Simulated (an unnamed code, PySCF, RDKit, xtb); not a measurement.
# C2H7OSb: a search for the lowest isomer, part 2 of 2

Task: start from the formula C2H7OSb, draw up candidate structures, narrow them down in stages, and characterise the one that lies lowest at 298.15 K.

xtb, the unnamed code and PySCF; isolated molecules.

### Step 12. Putting it together

Energies in kcal/mol from c981a; G adds the thermal terms to the CCSD(T)/def2-SVP + MP2/def2-TZVPP - MP2/def2-SVP energy. The columns left of the relaxed level are at the tight-binding geometries.

```
label                SMILES     spin  GFN2-xTB  HF/STO-3G  r2SCAN-D4/def2-SVP  B3LYP-D3(BJ)/def2-SVP  HF/def2-SVP  MP2/def2-SVP  CCSD(T)/def2-SVP + MP2/def2-TZVPP - MP2/def2-SVP    G  share at equilibrium     T1
c981a  [CH3][Sb]([CH3])[OH]  singlet       0.0        0.0                 0.0                    0.0          0.0           0.0                                               0.0  0.0               100.0 %  0.012
c353b       C[CH2][SbH][OH]  singlet       0.5       12.0                 7.5                    6.8          6.1           6.5                                               9.7  9.7               < 0.1 %  0.012
c353a       C[CH2][SbH][OH]  singlet       0.6       12.1                 7.0                    6.1          5.8           5.8                                               9.4  9.7               < 0.1 %  0.012
```

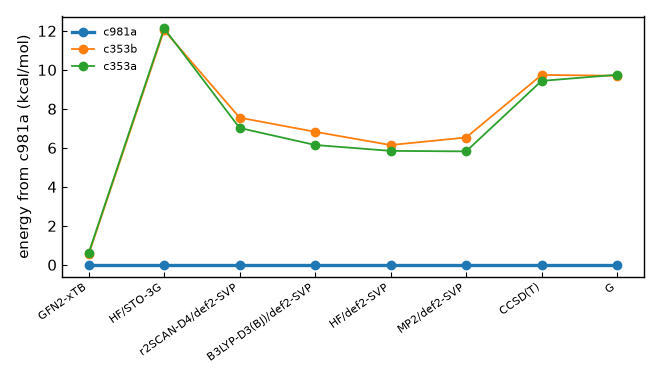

The finalists at each level, measured from c981a.

Lowest found: c981a, `[CH3][Sb]([CH3])[OH]`, a singlet of point group Cs. Bond lengths: C1–Sb4 2.180 Å, C2–Sb4 2.180 Å, O3–Sb4 2.021 Å, C1–H5 1.100 Å, C1–H6 1.101 Å, C1–H7 1.099 Å, C2–H8 1.101 Å, C2–H9 1.099 Å, C2–H10 1.100 Å, O3–H11 0.967 Å. Some angles: C1–Sb4–C2 92.9°, C1–Sb4–O3 93.4°, C2–Sb4–O3 93.4°, Sb4–C1–H5 107.5°, Sb4–C1–H6 110.1°, Sb4–C1–H7 110.5°, Sb4–C2–H8 110.1°, Sb4–C2–H9 110.5°, Sb4–C2–H10 107.5°, Sb4–O3–H11 109.3°.

```xyz
11

C    -1.1998   -0.6807    1.9608
C    -0.1004    1.3350   -0.2094
O     1.8050   -0.3604    1.4811
Sb    0.2128   -0.7605    0.3027
H    -0.8354    0.0770    2.6698
H    -2.1986   -0.3998    1.5931
H    -1.2582   -1.6565    2.4637
H    -1.1572    1.5077   -0.4644
H     0.5312    1.6210   -1.0625
H     0.1754    1.9354    0.6697
H     2.5204   -0.9765    1.2718
```

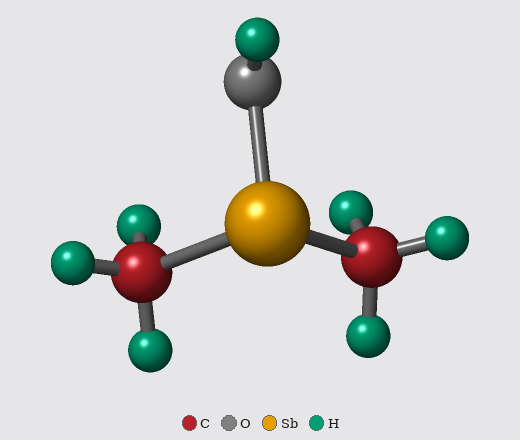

The lowest structure found, seen from a chosen angle (carbon red, oxygen grey, antimony amber, hydrogen teal).

### Step 13. Density, orbitals and dipole (PBE0/def2-TZVPD)

Contents of input.yaml:

```yaml
crystal:
  periodic: [false, false, false]
  atoms:
    - {symbol: C, position_ang: [-1.199846, -0.680708, 1.960794]}
    - {symbol: C, position_ang: [-0.100413, 1.334961, -0.209422]}
    - {symbol: O, position_ang: [1.805040, -0.360440, 1.481116]}
    - {symbol: Sb, position_ang: [0.212840, -0.760482, 0.302651]}
    - {symbol: H, position_ang: [-0.835426, 0.076982, 2.669786]}
    - {symbol: H, position_ang: [-2.198645, -0.399826, 1.593067]}
    - {symbol: H, position_ang: [-1.258216, -1.656533, 2.463654]}
    - {symbol: H, position_ang: [-1.157233, 1.507735, -0.464351]}
    - {symbol: H, position_ang: [0.531232, 1.620952, -1.062500]}
    - {symbol: H, position_ang: [0.175398, 1.935404, 0.669745]}
    - {symbol: H, position_ang: [2.520439, -0.976504, 1.271762]}
basis:
  gaussian:
    orbitals: def2-TZVPD
hamiltonian:
  xc: {name: PBE0}
output: {forces: true, orbitals: {seedname: orbitals}}
```

Started as:

```sh
$ dft run input.yaml --threads 2 --pin off --max-ram 4350MiB --events-out events.jsonl --progress --plain --runs-dir runs
```

What it wrote, shortened:

```text
Warning: RAYON_NUM_THREADS=2 ignored (pool sized by the plan → 2); use --threads N
Functional definition: PBE0
  name "PBE0"
[...]
1372 factors; their error is unknown
[...]
mean field -10770.43366045 eV, -395.8061365593 hartree, gradient 3.1e-5 eV, S^2 0.000000; 0 other end points of the search recorded, 0 dependent functions left out
[...]
reference -10770.43370374 eV, -395.8061381503 hartree; 25, 25 occupied and 208, 208 virtual orbitals, 1372 factors
[...]
Atom 6 at    -1.258216    -1.656533     2.463654 Å, force     0.024108     0.273884    -0.155587 eV/Å
Atom 7 at    -1.157233     1.507735    -0.464351 Å, force     0.290893    -0.065641     0.073732 eV/Å
Atom 8 at     0.531232     1.620952    -1.062500 Å, force    -0.178296    -0.096565     0.242119 eV/Å
Atom 9 at     0.175398     1.935404     0.669745 Å, force    -0.088098    -0.169731    -0.232421 eV/Å
Atom 10 at     2.520439    -0.976504     1.271762 Å, force    -0.226584     0.213456     0.083163 eV/Å
Dipole moment:    -0.171212    -0.141058    -0.217760 e Å
```

It took 8.1 s on 2 threads of Arm Neoverse V1, shared host; peak memory 0.64 GiB.

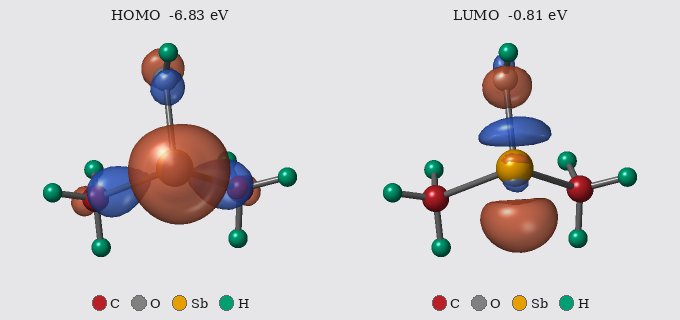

Frontier orbitals of this run, surfaces at ±0.2 Å^-3/2.

### Step 14. Frequencies after a tight-binding relaxation (GFN2-xTB)

Contents of start.xyz:

```xyz
11
c981a
C     -1.199846    -0.680708     1.960794
C     -0.100413     1.334961    -0.209422
O      1.805040    -0.360440     1.481116
Sb     0.212840    -0.760482     0.302651
H     -0.835426     0.076982     2.669786
H     -2.198645    -0.399826     1.593067
H     -1.258216    -1.656533     2.463654
H     -1.157233     1.507735    -0.464351
H      0.531232     1.620952    -1.062500
H      0.175398     1.935404     0.669745
H      2.520439    -0.976504     1.271762
```

Started as:

```sh
$ xtb start.xyz --gfn 2 --ohess tight
```

What it wrote, shortened:

```text
[...]
         ::                     SUMMARY                     ::
         :::::::::::::::::::::::::::::::::::::::::::::::::::::
         :: total energy             -14.131797848708 Eh    ::
         :: gradient norm              0.000426563877 Eh/a0 ::
         :: HOMO-LUMO gap              5.030325924492 eV    ::
         ::.................................................::
         :: SCC energy               -14.266281892172 Eh    ::
         :: -> isotropic ES            0.048181111261 Eh    ::
         :: -> anisotropic ES          0.002258108327 Eh    ::
         :: -> anisotropic XC          0.004188748832 Eh    ::
         :: -> dispersion             -0.005985023044 Eh    ::
         :: repulsion energy           0.134484043463 Eh    ::
         :: add. restraining           0.000000000000 Eh    ::
         :: total charge              -0.000000000000 e     ::
         :::::::::::::::::::::::::::::::::::::::::::::::::::::
[...]
          | TOTAL ENERGY              -14.131797848708 Eh   |
          | TOTAL ENTHALPY            -14.040559218909 Eh   |
          | TOTAL FREE ENERGY         -14.080686676316 Eh   |
          | GRADIENT NORM               0.000426546791 Eh/α |
[...]
```

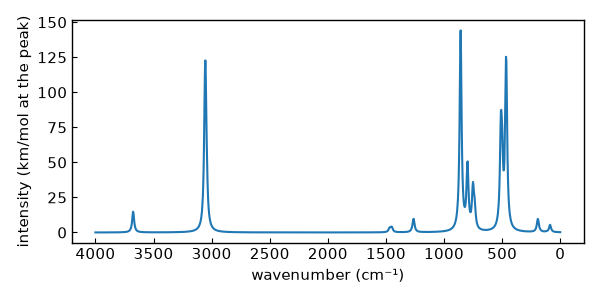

Harmonic infrared spectrum, unscaled, lines broadened by 10 cm⁻¹.

### Step 15. Electronic excitations (TD-B3LYP/def2-SVPD)

An in-house driver calls PySCF's response routines at TD-B3LYP/def2-SVPD; it has no typed input.

What it wrote:

```text
coarse grid: 40872 points
cycle   1  E = -393.9267446675  dE = -2.402e+01  |g| = 2.885e+00  |ddm| = 1.371e+01
cycle   2  E = -392.1972797993  dE =  1.729e+00  |g| = 3.517e+00  |ddm| = 4.331e+01
cycle   3  E = -395.8208090549  dE = -3.624e+00  |g| = 4.230e-01  |ddm| = 4.190e+01
cycle   4  E = -395.8158435386  dE =  4.966e-03  |g| = 5.505e-01  |ddm| = 1.019e+00
cycle   5  E = -395.8790526280  dE = -6.321e-02  |g| = 1.456e-01  |ddm| = 5.108e-01
cycle   6  E = -395.8842199849  dE = -5.167e-03  |g| = 3.293e-02  |ddm| = 1.862e-01
cycle   7  E = -395.8844763488  dE = -2.564e-04  |g| = 1.009e-02  |ddm| = 4.179e-02
cycle   8  E = -395.8845031904  dE = -2.684e-05  |g| = 1.514e-03  |ddm| = 1.169e-02
cycle   9  E = -395.8845039123  dE = -7.219e-07  |g| = 1.949e-04  |ddm| = 2.962e-03
final grid: 85272 points
cycle  10  E = -395.8845253018  dE = -1.333e-07  |g| = 1.596e-04  |ddm| = 5.374e-03
cycle  11  E = -395.8845253008  dE =  9.295e-10  |g| = 1.783e-04  |ddm| = 4.970e-04
cycle  12  E = -395.8845253087  dE = -7.825e-09  |g| = 4.704e-05  |ddm| = 2.326e-04
cycle  13  E = -395.8845253091  dE = -4.890e-10  |g| = 1.361e-05  |ddm| = 5.106e-05
converged SCF energy = -395.8845253091

Static polarisability (au): isotropic 76.484, principal 68.240 79.136 82.076

Singlet excitations
state   eV       nm        f      main configurations
  1   4.9138    252.3   0.07680   H->L 0.97
  2   5.3560    231.5   0.00066   H-1->L 0.98
  3   5.8759    211.0   0.16803   H->L+1 0.94
  4   6.2144    199.5   0.02981   H->L+2 0.97
  5   6.5141    190.3   0.04765   H-1->L+1 0.49, H->L+3 0.48
  6   6.7227    184.4   0.28489   H->L+3 0.48, H-1->L+1 0.43
  7   6.8218    181.7   0.05730   H-2->L 0.90
  8   7.0205    176.6   0.00456   H-1->L+2 0.93

Triplet excitations (Tamm-Dancoff, eV): 3.9779 4.8143 5.0398
```

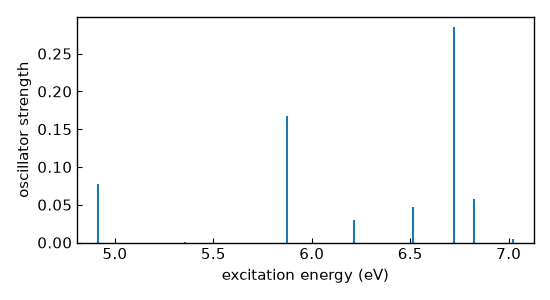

Vertical excitations as sticks.

The roots found:

```
excited state  energy (eV)  strength
            1        4.914    0.0768
            2        5.356    0.0007
            3        5.876    0.1680
            4        6.214    0.0298
            5        6.514    0.0476
            6        6.723    0.2849
            7        6.822    0.0573
            8        7.021    0.0046
```

### Step 16. The cation at the same geometry (PBE0/def2-TZVPD)

Contents of input.yaml:

```yaml
crystal:
  periodic: [false, false, false]
  atoms:
    - symbol: C
      position_ang: [-1.199846, -0.680708, 1.960794]
    - symbol: C
      position_ang: [-0.100413, 1.334961, -0.209422]
    - symbol: O
      position_ang: [1.805040, -0.360440, 1.481116]
    - symbol: Sb
      position_ang: [0.212840, -0.760482, 0.302651]
    - symbol: H
      position_ang: [-0.835426, 0.076982, 2.669786]
    - symbol: H
      position_ang: [-2.198645, -0.399826, 1.593067]
    - symbol: H
      position_ang: [-1.258216, -1.656533, 2.463654]
    - symbol: H
      position_ang: [-1.157233, 1.507735, -0.464351]
    - symbol: H
      position_ang: [0.531232, 1.620952, -1.062500]
    - symbol: H
      position_ang: [0.175398, 1.935404, 0.669745]
    - symbol: H
      position_ang: [2.520439, -0.976504, 1.271762]
basis:
  gaussian:
    orbitals: def2-TZVPD
total_charge: 1
magnetization:
  spin_polarized: true
  initial_magnetization: 1
hamiltonian:
  xc: {name: PBE0}
```

Started as:

```sh
$ dft run input.yaml --threads 2 --pin off --max-ram 4350MiB --events-out events.jsonl --progress --plain --runs-dir runs
```

What it wrote, shortened:

```text
Warning: RAYON_NUM_THREADS=2 ignored (pool sized by the plan → 2); use --threads N
Functional definition: PBE0
  name "PBE0"
[...]
1372 factors; their error is unknown
[...]
mean field -10761.65072803 eV, -395.4833697463 hartree, gradient 2.1e-5 eV, S^2 0.755265; 2 other end points of the search recorded, 0 dependent functions left out
reference -10761.65076907 eV, -395.4833712543 hartree; 25, 24 occupied and 208, 209 virtual orbitals, 1372 factors
Total energy: -10761.65076907 eV, -395.4833712543 hartree
```

It took 16 s on 2 threads of Arm Neoverse V1, shared host; peak memory 0.77 GiB.

Difference from the parent: 8.78 eV.

### Step 17. The anion at the same geometry (PBE0/def2-TZVPD)

Contents of input.yaml:

```yaml
crystal:
  periodic: [false, false, false]
  atoms:
    - {symbol: C, position_ang: [-1.199846, -0.680708, 1.960794]}
    - {symbol: C, position_ang: [-0.100413, 1.334961, -0.209422]}
    - {symbol: O, position_ang: [1.805040, -0.360440, 1.481116]}
    - {symbol: Sb, position_ang: [0.212840, -0.760482, 0.302651]}
    - {symbol: H, position_ang: [-0.835426, 0.076982, 2.669786]}
    - {symbol: H, position_ang: [-2.198645, -0.399826, 1.593067]}
    - {symbol: H, position_ang: [-1.258216, -1.656533, 2.463654]}
    - {symbol: H, position_ang: [-1.157233, 1.507735, -0.464351]}
    - {symbol: H, position_ang: [0.531232, 1.620952, -1.062500]}
    - {symbol: H, position_ang: [0.175398, 1.935404, 0.669745]}
    - {symbol: H, position_ang: [2.520439, -0.976504, 1.271762]}
basis:
  gaussian:
    orbitals: def2-TZVPD
total_charge: -1
magnetization:
  spin_polarized: true
  initial_magnetization: 1
hamiltonian:
  xc: {name: PBE0}
scf:
  lower_state_search: off
```

Started as:

```sh
$ dft run input.yaml --threads 2 --pin off --max-ram 4350MiB --events-out events.jsonl --progress --plain --runs-dir runs
```

What it wrote, shortened:

```text
Warning: RAYON_NUM_THREADS=2 ignored (pool sized by the plan → 2); use --threads N
Functional definition: PBE0
  name "PBE0"
[...]
1372 factors; their error is unknown
[...]
mean field -10769.81862000 eV, -395.7835342396 hartree, gradient 3.5e-6 eV, S^2 0.753252; 0 other end points of the search recorded, 0 dependent functions left out
reference -10769.81866648 eV, -395.7835359477 hartree; 26, 25 occupied and 207, 208 virtual orbitals, 1372 factors
Total energy: -10769.81866648 eV, -395.7835359477 hartree
Checks for a lower state left out: stability, starts, cluster_reference, orbital_swaps, neighbouring_geometries, increment
```

It took 9 s on 2 threads of Arm Neoverse V1, shared host; peak memory 0.71 GiB.

Parent less the species with the added electron: -0.62 eV. The extra electron isn't bound at this geometry, so the number measures the basis, not the molecule.

### Step 18. The triplet at the same geometry (PBE0/def2-TZVPD)

Contents of input.yaml:

```yaml
crystal:
  periodic: [false, false, false]
  atoms:
    - symbol: C
      position_ang: [-1.199846, -0.680708, 1.960794]
    - symbol: C
      position_ang: [-0.100413, 1.334961, -0.209422]
    - symbol: O
      position_ang: [1.805040, -0.360440, 1.481116]
    - symbol: Sb
      position_ang: [0.212840, -0.760482, 0.302651]
    - symbol: H
      position_ang: [-0.835426, 0.076982, 2.669786]
    - symbol: H
      position_ang: [-2.198645, -0.399826, 1.593067]
    - symbol: H
      position_ang: [-1.258216, -1.656533, 2.463654]
    - symbol: H
      position_ang: [-1.157233, 1.507735, -0.464351]
    - symbol: H
      position_ang: [0.531232, 1.620952, -1.062500]
    - symbol: H
      position_ang: [0.175398, 1.935404, 0.669745]
    - symbol: H
      position_ang: [2.520439, -0.976504, 1.271762]
basis:
  gaussian: {orbitals: def2-TZVPD}
hamiltonian: {xc: {name: PBE0}}
magnetization: {spin_polarized: true, initial_magnetization: 2}
```

Started as:

```sh
$ dft run input.yaml --threads 2 --pin off --max-ram 4350MiB --events-out events.jsonl --progress --plain --runs-dir runs
```

What it wrote, shortened:

```text
Warning: RAYON_NUM_THREADS=2 ignored (pool sized by the plan → 2); use --threads N
Functional definition: PBE0
  name "PBE0"
[...]
1372 factors; their error is unknown
[...]
mean field -10766.50741668 eV, -395.6618497622 hartree, gradient 2.1e-5 eV, S^2 2.004945; 2 other end points of the search recorded, 0 dependent functions left out
reference -10766.50746207 eV, -395.6618514301 hartree; 26, 24 occupied and 207, 209 virtual orbitals, 1372 factors
Total energy: -10766.50746207 eV, -395.6618514301 hartree
```

Run time: 15 s. Hardware: 2 threads of Arm Neoverse V1, shared host; peak memory 0.77 GiB.

It lies 3.93 eV above the singlet.

### Step 19. Outcome

This closing draws on all 2 parts.

| quantity | value |
| --- | --- |
| lowest structure found | [CH3][Sb]([CH3])[OH], singlet, Cs |
| next finalist | C[CH2][SbH][OH], singlet, 9.7 kcal/mol higher in G |
| share at equilibrium, among the finalists | 100.0 % |
| funnel | 35 starts, 34 minima at GFN2-xTB, 18 screening runs, 6 relaxed, 3 ranked |
| harmonic wavenumbers, lowest and highest (B3LYP-D3(BJ)/def2-SVP) | 82 and 3826 cm⁻¹ |
| rotational constants, same geometry | 0.1288, 0.1281, 0.1023 cm⁻¹ |
| dipole moment (PBE0/def2-TZVPD) | 1.49 D |
| HOMO energy (PBE0/def2-TZVPD) | -6.83 eV |
| LUMO energy (PBE0/def2-TZVPD) | -0.81 eV |
| HOMO–LUMO gap (PBE0/def2-TZVPD) | 6.02 eV |
| lowest excitation (TD-B3LYP/def2-SVPD) | 4.91 eV (f = 0.077) |
| strongest of the states computed, same level | 6.72 eV (f = 0.285) |
| lowest triplet excitation, same level, Tamm-Dancoff | 3.98 eV |
| vertical ionisation energy | 8.78 eV |
| vertical electron affinity | -0.62 eV (unbound: the value depends on the basis) |
| vertical triplet less singlet | +3.93 eV |

What this shows: The search ends on `[CH3][Sb]([CH3])[OH]`. Among the finalists first place is clear (9.7 kcal/mol); structures outside the list aren't covered. GFN2-xTB, HF/STO-3G, r2SCAN-D4/def2-SVP, B3LYP-D3(BJ)/def2-SVP, HF/def2-SVP and MP2/def2-SVP already put its bonding pattern lowest among the structures in one piece. Spin-orbit coupling, which matters for elements this heavy, is left out. 2 minima inside the window were never screened. Lowest found is not proven lowest: the search is finite, and each finalist counts with one conformer. Patterns outside the rules of the enumeration were met only by chance.
